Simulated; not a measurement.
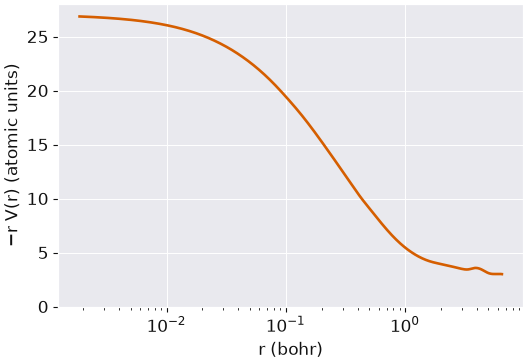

The plot shows the screened charge −r V(r) of the Kohn-Sham potential for an atom or ion. The calculation used the in-house radial solver at this level: scalar-relativistic Kohn-Sham, PW91, spin-unpolarised, spherical densities, point nucleus.

Estimate the nuclear charge and the net charge, and name the species.

Answer. The curve was computed for Co³⁺ (Z = 27) in [Ne] 3s2 3p4 3d6 4s2. Close to the nucleus it reaches 26.9, near the nuclear charge 27. It falls through 15, midway between the nuclear and the ionic charge, at r = 0.21 bohr, and stands at 3.00 at the end of the plot (r = 6.5 bohr); the net charge is +3. The exact potential would level off one unit above the net charge. The configuration can't be read off this curve.

Time and hardware: the run behind this took 0.12 s (wall time) on one thread (processor not recorded).
